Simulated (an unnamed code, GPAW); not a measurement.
## Screening of a field by Te/Al(100)

Wanted: the out-of-plane polarisability of Te/Al(100).

Program: GPAW 26.7.0 and the unnamed code. Level of theory: unnamed-code plane waves; slab in vacuum with a dipole correction, relaxation, in the first sound run; inputs show where later runs differ. Results are calculated unless marked as measured.

## 1. The structure

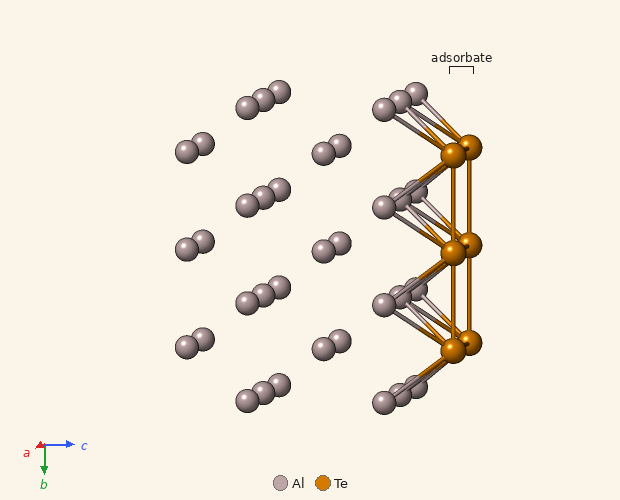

Start, viewed from the side, with the c axis across the page; aluminium light grey, tellurium orange. 2×3×1 cells are drawn. Some periodic images of atoms are drawn too.

The cell holds 5 atoms: 4 Al and 1 Te. Its edges and angles: a = 2.864 Å, b = 2.864 Å, c = 21.890 Å, α = 90.0°, β = 90.0°, γ = 90.0°. Vacuum lies along c.

## 2. Relaxing the atoms

Forces are removed first; all later runs use this geometry. The lowest 2 atoms are held at bulk positions and keep their forces.

input.yaml

```yaml
crystal:
  lattice:
    - [2.8637824638, 0.0, 0.0]
    - [0.0, 2.8637824638, 0.0]
    - [0.0, 0.0, 21.8902287046]
  atoms:
    - { symbol: Al, position: [0.5, 0.5, 0.3197773808] }
    - { symbol: Al, position: [0.0, 0.0, 0.4122844088] }
    - { symbol: Al, position: [0.5, 0.5, 0.5047914368] }
    - { symbol: Al, position: [0.0, 0.0, 0.5972984648] }
    - { symbol: Te, position: [0.5, 0.5, 0.6802226192] }
kpoints:
  mp_grid: { grid: [11, 11, 1] }
hamiltonian:
  xc: pbe
scf:
  occupations: { method: fermi_dirac, width: 0.1 }
efield:
  axis: 3
  dipole_correction: true
  ramp_width: 0.05
relax:
  f_tol: 0.02
  max_steps: 60
  constraints: [{ sites: [0, 1] }]
output:
  write_potential: true
  write_density: true
  volumetric_format: npy
```

Launch:

```
> dft run input.yaml --threads 4 --pin off --max-ram 8192MiB --backend cpu --events-out ev --progress --plain --runs-dir out
```

Numbers of over 12 decimals in the logs are rounded to 6 here.

Output:

```text
Engine: dft, x86_64-unknown-linux-gnu
Pseudopotentials: kind: paw
Pseudopotential: Al, paw, valence charge 3, recommended cutoff 420 eV (normal), Al.paw
Pseudopotential: Te, paw, valence charge 16, recommended cutoff 420 eV (normal), Te.paw
Functional definition: PBE
  parameter kappa = 0.804
  parameter beta = 0.066725
  exchange = pbe_x(kappa = kappa, mu = beta*pi^2/3)
  correlation = pbe_c(beta = beta)
Crystal: 5 atoms, lattice volume = 179.527 Å³
Basis set: ecut = 420 eV, 3525 PW (Γ), exchange–correlation on 40×40×300 points (8 copies of the dense FFT grid, shifted against one another)
Bands: 19, of which v1, the nominal top of the filled ones, is band 14 counted from 1 (13 counted from 0)
Symmetry: 8 space group operations
Space group: P4mm (ITA 99), of the structure as read, at distance tolerance 5.6e-5 Å
k-points: 21 of 121
Non-local potential: Al, projectors of the file, l = 0: 2, l = 1: 2, l = 2: 1
Non-local potential: Te, projectors of the file, l = 0: 2, l = 1: 2, l = 2: 2, l = 3: 2
PAW form: soft (Blöchl's): semilocal exchange-correlation on the pseudo side does not see the compensation charge
PAW one-centre angular grid: Al, 110 points (default); XC on 64 Gauss nodes
PAW one-centre angular grid: Te, 590 points (default); XC on 64 Gauss nodes
Initial density: superposition of atomic densities (neutral atoms: chi_scale 0, normalization atom), corrected by the library's trained network
Initial wavefunctions: pseudopotential atomic-orbital guess
Functional: x = pbe(κ = 0.804, μ = 0.219515), c = pbe(β = 0.066725)
SCF iter   1: F=—  HF=-9128.069332 eV  |F-HF|=—  |Δ(HF+E_count)|=         —  Δρ=6.96e-3  dr2=4.56e0  ethr=1.77e-3  p=-0.039 e·Å  D=-3.92e-2 V/Å  ΔV_dip=0.86 eV  dr2_dipole=3.09e0  V_vac-E_F(+/−)=4.62/3.77 eV  ⟨swp⟩=10.5  Hψ=6217  notcnv=0  defer=7
efield: sawtooth ramp at fractional position 0.9750 (placed from the atoms, in the widest stretch of the axis that holds none; the zero of the levels goes with the place), width 0.0500; the density the first Hamiltonian is built on has a dipole p = -0.039 e·Å; the dipole correction subtracts the counter field D = -3.92e-2 V/Å, which shifts the + side's vacuum level by +0.86 eV against the − side's; the planar-averaged density in the ramp window peaks in size at 1.3e-4 e/Å³
automatic band count: the SCF goes on with 24 bands, as 19 were too few: the levels above may hold too much charge
preconditioner: auto → LDOS  [metal: Δε(μ)=0.108 eV  Ē_g=9.022 eV  σ=0.100 eV  W_gap=0.26  n_scr=12 (ndim 8)  ℏωp=11.8 eV  f_vac=0.443  D(μ)=2.41/eV (n_scr^D=10)  β→1.0]
SCF iter   2: F=—  HF=-9127.912681 eV  |F-HF|=—  |Δ(HF+E_count)|=   1.57e-1  Δρ=1.71e-3  dr2=1.47e-2  ethr=1.77e-3  p=0.044 e·Å  D=4.46e-2 V/Å  ΔV_dip=-0.98 eV  dr2_dipole=1.33e-4  V_vac-E_F(+/−)=3.15/4.12 eV  ⟨swp⟩=2.6  Hψ=808  notcnv=0  defer=38
SCF iter   3: F=—  HF=-9127.912931 eV  |F-HF|=—  |Δ(HF+E_count)|=   2.50e-4  Δρ=1.03e-3  dr2=4.80e-3  ethr=5.26e-5  p=0.035 e·Å  D=3.48e-2 V/Å  ΔV_dip=-0.76 eV  dr2_dipole=7.52e-4  V_vac-E_F(+/−)=3.34/4.10 eV  ⟨swp⟩=2.0  Hψ=845  notcnv=0  defer=40
SCF iter   4: F=—  HF=-9127.912286 eV  |F-HF|=—  |Δ(HF+E_count)|=   6.44e-4  Δρ=3.70e-4  dr2=4.93e-4  ethr=1.71e-5  p=0.037 e·Å  D=3.76e-2 V/Å  ΔV_dip=-0.82 eV  dr2_dipole=4.02e-6  V_vac-E_F(+/−)=3.27/4.10 eV  ⟨swp⟩=2.0  Hψ=892  notcnv=0  defer=38
SCF iter   5: F=—  HF=-9127.912180 eV  |F-HF|=—  |Δ(HF+E_count)|=   1.07e-4  Δρ=5.71e-5  dr2=7.60e-6  ethr=1.76e-6  p=0.036 e·Å  D=3.67e-2 V/Å  ΔV_dip=-0.80 eV  dr2_dipole=1.28e-7  V_vac-E_F(+/−)=3.29/4.09 eV  ⟨swp⟩=2.0  Hψ=756  notcnv=0  defer=38
SCF iter   6: F=-9127.912183 eV  HF=-9127.912183 eV  |F-HF|=8.67e-8  |Δ(HF+E_count)|=   3.65e-6  Δρ=1.13e-5  dr2=3.38e-7  ethr=2.71e-8  p=0.036 e·Å  D=3.65e-2 V/Å  ΔV_dip=-0.80 eV  dr2_dipole=1.26e-7  V_vac-E_F(+/−)=3.29/4.09 eV  ⟨swp⟩=12.0  Hψ=3352  notcnv=0
SCF 1 converged in 6 iterations: F = -9127.912183 eV  dr2 = 3.38e-7
  greatest PAW one-centre occupation: 0.998 electrons in one spin orbital (limit 2), on the Te atom at site 4 (counted from 0), in its partial waves of l = 2
relax step   1: F+E_penalty+E_count = -9127.91218312 eV  Δ(F+E_penalty+E_count) = +0.000e0 eV  max|allowed force component| = 2.573e0 eV/Å  Δτ_max = 0.0000 Å  (6 SCF iters, dr2 threshold 1.00e-5 eV, accepted)
Bands: 24, of which v1, the nominal top of the filled ones, is band 14 counted from 1 (13 counted from 0)
Initial density: handed on by an earlier stage of this run
Initial wavefunctions: those handed on with the density
iter 1 solved again at ethr=1.37e-3 eV; its pass at ethr=3.10e-3 eV (dr2=3.84e-1 eV) is discarded
SCF iter   1: F=—  HF=-9128.536848 eV  |F-HF|=—  |Δ(HF+E_count)|=         —  Δρ=5.10e-3  dr2=3.72e-1  ethr=1.37e-3  p=0.036 e·Å  D=3.65e-2 V/Å  ΔV_dip=-0.80 eV  dr2_dipole=5.83e-2  V_vac-E_F(+/−)=3.30/4.10 eV  ⟨swp⟩=1.1  Hψ=2822  notcnv=0  defer=29
efield: sawtooth ramp at fractional position 0.9750 (handed on by an earlier solve), width 0.0500; the density the first Hamiltonian is built on has a dipole p = 0.036 e·Å; the dipole correction subtracts the counter field D = 3.65e-2 V/Å, which shifts the + side's vacuum level by -0.80 eV against the − side's; the planar-averaged density in the ramp window peaks in size at 4.9e-6 e/Å³
preconditioner: auto → LDOS  [metal: Δε(μ)=0.044 eV  Ē_g=8.882 eV  σ=0.100 eV  W_gap=0.11  n_scr=12 (ndim 8)  ℏωp=11.8 eV  f_vac=0.434  D(μ)=2.68/eV (n_scr^D=10)  β→1.0]
SCF iter   2: F=—  HF=-9128.497151 eV  |F-HF|=—  |Δ(HF+E_count)|=   3.97e-2  Δρ=2.65e-3  dr2=3.27e-2  ethr=1.33e-3  p=0.028 e·Å  D=2.83e-2 V/Å  ΔV_dip=-0.62 eV  dr2_dipole=2.21e-3  V_vac-E_F(+/−)=3.51/4.13 eV  ⟨swp⟩=2.7  Hψ=742  notcnv=0  defer=30
SCF iter   3: F=—  HF=-9128.494695 eV  |F-HF|=—  |Δ(HF+E_count)|=   2.46e-3  Δρ=9.73e-4  dr2=5.07e-3  ethr=1.17e-4  p=0.028 e·Å  D=2.86e-2 V/Å  ΔV_dip=-0.62 eV  dr2_dipole=3.29e-6  V_vac-E_F(+/−)=3.50/4.13 eV  ⟨swp⟩=2.2  Hψ=1021  notcnv=0  defer=44
SCF iter   4: F=—  HF=-9128.493624 eV  |F-HF|=—  |Δ(HF+E_count)|=   1.07e-3  Δρ=2.15e-4  dr2=1.67e-4  ethr=1.81e-5  p=0.027 e·Å  D=2.71e-2 V/Å  ΔV_dip=-0.59 eV  dr2_dipole=3.99e-6  V_vac-E_F(+/−)=3.53/4.13 eV  ⟨swp⟩=2.1  Hψ=800  notcnv=0  defer=44
SCF iter   5: F=-9128.493552 eV  HF=-9128.493597 eV  |F-HF|=4.45e-5  |Δ(HF+E_count)|=   2.76e-5  Δρ=6.40e-5  dr2=3.41e-5  ethr=3.57e-7  p=0.026 e·Å  D=2.65e-2 V/Å  ΔV_dip=-0.58 eV  dr2_dipole=1.83e-5  V_vac-E_F(+/−)=3.54/4.13 eV  ⟨swp⟩=11.0  Hψ=3904  notcnv=0
SCF 2 converged in 5 iterations: F = -9128.493552 eV  dr2 = 3.41e-5
[...]
[... from here on, the SCF cycles and remarks between the steps are left out ...]
relax step   4: F+E_penalty+E_count = -9128.68385360 eV  Δ(F+E_penalty+E_count) = -5.213e-2 eV  max|allowed force component| = 2.593e-1 eV/Å  Δτ_max = 0.1946 Å  (5 SCF iters, dr2 threshold 9.08e-6 eV, accepted)
relax step   5: F+E_penalty+E_count = -9128.72953303 eV  Δ(F+E_penalty+E_count) = -4.568e-2 eV  max|allowed force component| = 1.931e-1 eV/Å  Δτ_max = 0.1979 Å  (5 SCF iters, dr2 threshold 6.99e-6 eV, accepted)
relax step   6: F+E_penalty+E_count = -9128.75838881 eV  Δ(F+E_penalty+E_count) = -2.886e-2 eV  max|allowed force component| = 9.335e-2 eV/Å  Δτ_max = 0.1909 Å  (5 SCF iters, dr2 threshold 2.07e-5 eV, accepted)
relax step   7: F+E_penalty+E_count = -9128.77570483 eV  Δ(F+E_penalty+E_count) = -1.732e-2 eV  max|allowed force component| = 5.135e-2 eV/Å  Δτ_max = 0.2000 Å  (6 SCF iters, dr2 threshold 2.04e-6 eV, accepted)
relax step   8: F+E_penalty+E_count = -9128.78167087 eV  Δ(F+E_penalty+E_count) = -5.966e-3 eV  max|allowed force component| = 1.518e-2 eV/Å  Δτ_max = 0.1872 Å  (6 SCF iters, dr2 threshold 6.16e-7 eV, accepted)
relax step   9: F+E_penalty+E_count = -9128.78167116 eV  Δ(F+E_penalty+E_count) = -2.901e-7 eV  max|allowed force component| = 1.516e-2 eV/Å  Δτ_max = 0.0000 Å  (3 SCF iters, accepted)
relax step  10: F+E_penalty+E_count = -9128.78218409 eV  Δ(F+E_penalty+E_count) = -5.129e-4 eV  max|allowed force component| = 1.506e-2 eV/Å  Δτ_max = 0.0787 Å  (7 SCF iters, accepted)
relax step  11: F+E_penalty+E_count = -9128.78217433 eV  Δ(F+E_penalty+E_count) = +9.756e-6 eV  max|allowed force component| = 1.979e-2 eV/Å  Δτ_max = 0.0243 Å  (5 SCF iters, accepted)
SCF iter   1: F=—  HF=-9128.782088 eV  |F-HF|=—  |Δ(HF+E_count)|=         —  Δρ=2.48e-4  dr2=5.25e-4  ethr=1.92e-5  p=-0.014 e·Å  D=-1.44e-2 V/Å  ΔV_dip=0.31 eV  dr2_dipole=1.76e-4  V_vac-E_F(+/−)=4.66/4.35 eV  ⟨swp⟩=3.0  Hψ=1329  notcnv=0  defer=31
efield: sawtooth ramp at fractional position 0.9929 (handed on by an earlier solve), width 0.0500; the density the first Hamiltonian is built on has a dipole p = -0.014 e·Å; the dipole correction subtracts the counter field D = -1.44e-2 V/Å, which shifts the + side's vacuum level by +0.31 eV against the − side's; the planar-averaged density in the ramp window peaks in size at 1.8e-5 e/Å³
preconditioner: auto → LDOS  [metal: Δε(μ)=0.018 eV  Ē_g=8.437 eV  σ=0.100 eV  W_gap=0.04  n_scr=12 (ndim 8)  ℏωp=11.8 eV  f_vac=0.376  D(μ)=2.65/eV (n_scr^D=10)  β→1.0]
SCF iter   2: F=—  HF=-9128.782057 eV  |F-HF|=—  |Δ(HF+E_count)|=   3.12e-5  Δρ=1.31e-4  dr2=7.76e-5  ethr=1.88e-6  p=-0.014 e·Å  D=-1.40e-2 V/Å  ΔV_dip=0.31 eV  dr2_dipole=8.64e-7  V_vac-E_F(+/−)=4.66/4.35 eV  ⟨swp⟩=2.1  Hψ=929  notcnv=0  defer=31
SCF iter   3: F=—  HF=-9128.782263 eV  |F-HF|=—  |Δ(HF+E_count)|=   2.06e-4  Δρ=5.25e-5  dr2=9.68e-6  ethr=2.77e-7  p=-0.014 e·Å  D=-1.39e-2 V/Å  ΔV_dip=0.30 eV  dr2_dipole=2.31e-6  V_vac-E_F(+/−)=4.65/4.35 eV  ⟨swp⟩=2.0  Hψ=725  notcnv=0  defer=31
SCF iter   4: F=—  HF=-9128.782262 eV  |F-HF|=—  |Δ(HF+E_count)|=   6.80e-7  Δρ=1.23e-5  dr2=9.30e-7  ethr=3.46e-8  p=-0.014 e·Å  D=-1.40e-2 V/Å  ΔV_dip=0.31 eV  dr2_dipole=3.71e-8  V_vac-E_F(+/−)=4.66/4.35 eV  ⟨swp⟩=2.0  Hψ=760  notcnv=0  defer=31
SCF iter   5: F=-9128.782262 eV  HF=-9128.782262 eV  |F-HF|=2.11e-8  |Δ(HF+E_count)|=   3.74e-8  Δρ=3.91e-6  dr2=3.48e-8  ethr=3.57e-10  p=-0.014 e·Å  D=-1.40e-2 V/Å  ΔV_dip=0.31 eV  dr2_dipole=3.17e-9  V_vac-E_F(+/−)=4.66/4.35 eV  ⟨swp⟩=8.5  Hψ=3183  notcnv=0
WARN: efield: at this solve's end the planar-averaged density reaches 1.89e-5 e/Å³ inside the ramp window [0.9472, 0.0885] (bound 1e-5 e/Å³); by the running means of the window's planes the mean density over a ramp is at most 1.53e-5 e/Å³, which is held to the bound (the quickstart, § The vacuum guard, A window that rings); the window's nearer edge stands 4.40 Å from this solve's nearest atom along the axis. Its work [...]
SCF 12 converged in 5 iterations: F = -9128.782262 eV  dr2 = 3.48e-8
relax step  12: F+E_penalty+E_count = -9128.78226239 eV  Δ(F+E_penalty+E_count) = -8.806e-5 eV  max|allowed force component| = 9.156e-4 eV/Å  Δτ_max = 0.0234 Å  (5 SCF iters, accepted)
NSCF: frozen V_eff on 21 k-points
the band table was solved once a step of the walk had ended and its energy, with any forces and stress, was formed, with the checks that follow a solve (3821 applications of the Hamiltonian). They found nothing against the state; the energy, forces and stress were not computed again (output.eigenvalues in the input reference)
WARN: The output density's exchange-correlation potential varies sharply where the density is thin. Do not read a vacuum level from v_tot or v_xc, or from such a field of the output density. On a cell that repeats whose density bears no net charge and no dipole along the vacuum's axis use v_es (v_loc + v_h of the components); under efield.dipole_correction with no amplitude use v_es + v_field, which holds any externa [...]
SCF converged after 5 iterations
Free energy (F): -9128.782262 eV
Harris-Foulkes:  -9128.782262 eV  (|F-HF|=2.11e-8)
Internal energy: -9128.695231 eV  (E = F + TS)
E sigma→0 (E₀):  -9128.738747 eV
Entropy (-TS):   -0.087031 eV (-17.406 meV/atom)
Fermi energy:    2.658278 eV
Dipole field:    D = -0.014065 V/Å  (p = -0.013954 e·Å, saw-weighted, corrected)
Work function:   Φ+ = 4.6572 eV   Φ− = 4.3495 eV
Levels:          The Fermi level and band energies are counted from a zero that moves with the ramp; work functions are not
Vacuum region:   at the solve's end the planar-averaged density reaches 1.89e-5 e/Å³ inside the ramp window [0.9472, 0.0885] (bound 1e-5 e/Å³); by the running means of the window's planes the mean density over a ramp is at most 1.53e-5 e/Å³, which is held to the bound (the quickstart, § The vacuum guard, A window that rings)
--- Per-component energies (eV) ---
  E_band       = -380.419765
  E_kinetic    = 267.906600
  E_local      = -9457.146285  (includes V_loc(G=0)·N_el)
  E_nonlocal   = -268.261299
  E_hartree    = 4843.572466
  E_xc         = -281.158704
  E_vxc        = -217.147374  (∫ρ·V_xc dr)
  E_paw        = -6531.110785  (= ΣΔE_a)
  E_vpaw       = -393.823393  (= ΣTr[D̂ρ^β])
  E_aug_tail   = -0.000170  (compensation charges beyond the density's cutoff)
  E_efield     = 0.000098  (sawtooth field / dipole correction)
  E_vefield    = 0.911143  (∫n·V_field dr)
  E_ewald      = 2297.502848
  E_smearing   = -0.087031  (= −TS)
  E_closure    = -0.000000  (closes the sum)
  Σ components = -9128.782262   (vs F -9128.782262, Δ=0.00e0)
--- Forces (eV/Å), atoms counted from 1 ---
  atom   1  Al     0.00000000     0.00000000    -0.18377223
  atom   2  Al     0.00000000     0.00000000     0.18255599
  atom   3  Al     0.00000000     0.00000000     0.00091559
  atom   4  Al     0.00000000     0.00000000    -0.00001129
  atom   5  Te    -0.00000000     0.00000000     0.00031765
  max |Σ_I F_I| component: 5.70e-6 eV/Å
--- Band table (eV; the first three rows and the last of 21) ---
  k-point 0: bands = [... 10 lower, -0.9075, 1.1806, 4.3959, 6.2100, 6.4900, 6.4900, 7.1526, 7.6982, ... 6 higher]
  k-point 1: bands = [... 10 lower, -0.7647, 1.3155, 4.5157, 4.9083, 6.1787, 6.3559, 6.6378, 7.2883, ... 6 higher]
  k-point 2: bands = [... 10 lower, -0.3422, 1.7020, 2.2923, 3.6501, 4.9148, 4.9769, 6.8019, 6.8442, ... 6 higher]
  k-point 20: bands = [... 10 lower, 0.5599, 1.5692, 1.6747, 2.4352, 2.6337, 2.9979, 3.4630, 3.5115, ... 6 higher]
--- Relaxed structure (12 steps of the walk, 12 accepted, 0 SCFs on fresh bases) ---
  F+E_penalty+E_count = -9128.78226239 eV   max|allowed force component| = 9.156e-4 eV/Å
  atoms:
    - { symbol: Al, position: [0.500000, 0.500000, 0.319777] }
    - { symbol: Al, position: [0.0, 0.0, 0.4122844088] }
    - { symbol: Al, position: [0.500000, 0.500000, 0.506176] }
    - { symbol: Al, position: [0, 0.0, 0.602764] }
    - { symbol: Te, position: [0.500000, 0.500000, 0.745993] }
```

Wall time 10 s (4 threads of Intel Xeon 6975P-C (Granite Rapids), shared host); peak memory 0.54 GiB.

The steps of the relaxation:

```
step  energy less that of the first step (eV)  largest force component (eV/Å)
   1                                   0.0000                          2.5733
   2                                  -0.5814                          0.9164
   3                                  -0.7195                          0.2955
   4                                  -0.7717                          0.2593
   5                                  -0.8173                          0.1931
   6                                  -0.8462                          0.0934
   7                                  -0.8635                          0.0513
   8                                  -0.8695                          0.0152
   9                                  -0.8695                          0.0152
  10                                  -0.8700                          0.0151
  11                                  -0.8700                          0.0198
  12                                  -0.8701                          0.0009
```

The run keeps the 8 symmetry operations that it works with, so distortions that break them were not tested.

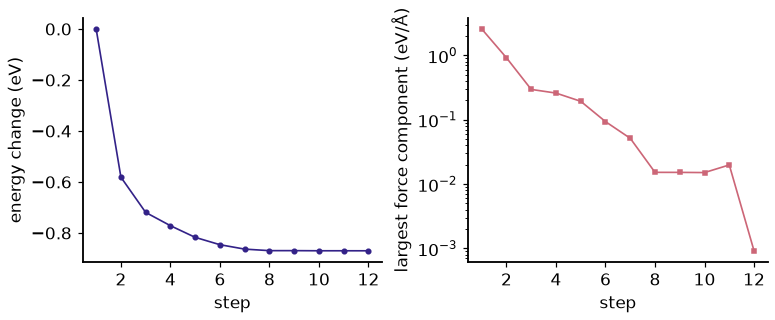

Energy and largest force along the relaxation.

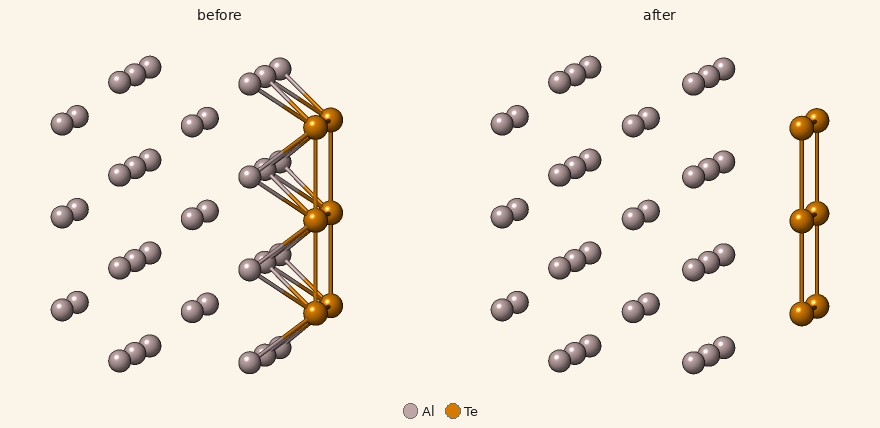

The structure before and after the relaxation, drawn at the same scale.

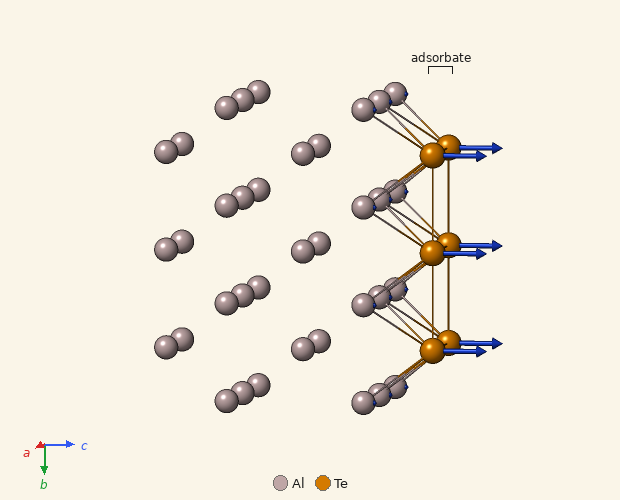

Displacements in the relaxation, scaled; the longest in the cell stands for 1.44 Å. 2×3×1 cells are drawn. Some periodic images of atoms are drawn too.

The atoms that moved most (Å):

```
atom     dx     dy     dz  length
 Te5  0.000  0.000  1.440   1.440
 Al4  0.000  0.000  0.120   0.120
 Al3  0.000  0.000  0.030   0.030
```

Final coordinates:

```xyz
5
Lattice="2.8638 0.0000 0.0000 0.0000 2.8638 0.0000 0.0000 0.0000 21.8902" Properties=species:S:1:pos:R:3
Al    1.4319    1.4319    7.0000
Al    0.0000    0.0000    9.0250
Al    1.4319    1.4319   11.0803
Al    0.0000    0.0000   13.1946
Te    1.4319    1.4319   16.3300
```

Numbers from this step:

```
free energy             : -9128.7823 eV
smearing term TS        : 0.08703 eV
symmetry operations     : 8
upper work function     : 4.657 eV
lower work function     : 4.349 eV
dipole along the normal : -0.01395 e·Å
dipole field            : -0.01407 V/Å
vacuum level above      : 7.315 eV
vacuum level below      : 7.008 eV
```

The electrostatic potential energy of an electron (with the applied field's), less the Fermi level, planar mean oscillates, so the rows of the table below give means over windows of 2 Å about each position, cut where the curve ends. Its maxima inside the range that stand out by 2 % of the span (Å: eV): 8.0: -2.10, 10.1: -1.83, 12.1: -1.49, 14.7: 2.57, 16.3: -1.37. Its minima: 7.0: -5.90, 9.0: -6.05, 11.1: -6.03, 13.1: -5.91, 15.8: -6.20, 16.9: -6.12.

Electrostatic potential energy of an electron (with the applied field's), less the Fermi level, planar mean against z; means over each step:

```
z (Å)  electrostatic potential energy of an electron (with the applied field's), less the Fermi level, planar mean (eV)
    0                                                                                                              4.47
    2                                                                                                              4.35
    4                                                                                                              4.28
    6                                                                                                            -0.486
    8                                                                                                             -4.59
   10                                                                                                             -4.47
   12                                                                                                             -4.23
   14                                                                                                             -1.75
   16                                                                                                             -3.22
   18                                                                                                              2.29
   20                                                                                                              4.65
```

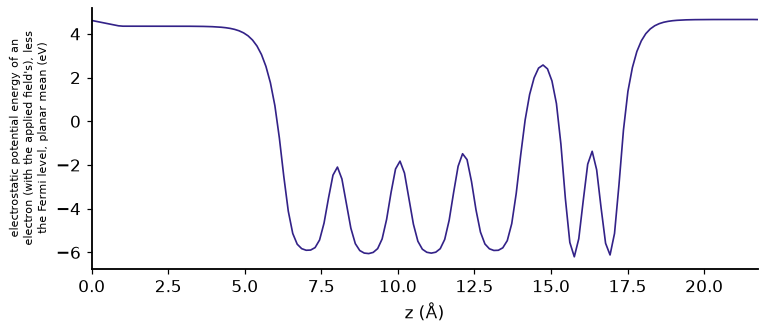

Electrostatic potential energy of an electron (with the applied field's), less the Fermi level, planar mean against z.

Table of valence density, planar mean by z:

```
z (Å)  valence density, planar mean (e/Å³)
    2                               5.7e-6
    4                               9.7e-4
    6                               0.0915
    8                                0.194
   10                                0.191
   12                                0.180
   14                                0.118
   16                                 1.23
   18                               0.0371
   20                               1.4e-4
```

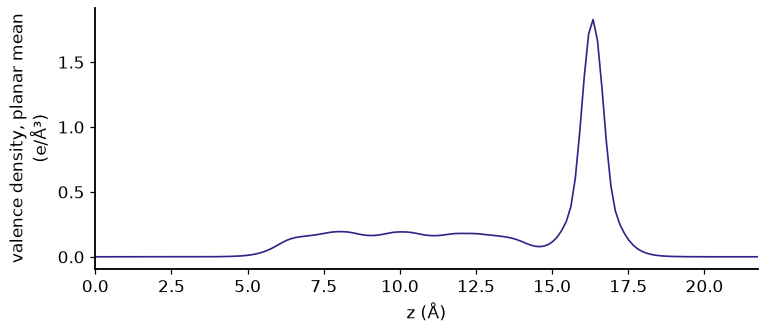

Valence density, planar mean against z.

The relaxation lowered the energy of the cell by 0.870 eV.

(Part 1 of 3 ends here.)

[Logs are printed without paths, hosts, clocks, repeated set-up lines and the standing remarks that a program may print on its own settings, such as how far it seeks lower states.]

[Hosts, paths, dates, database ids (printed as entryN), source tags and the programs' standing remarks are cut or masked in the printed files.]
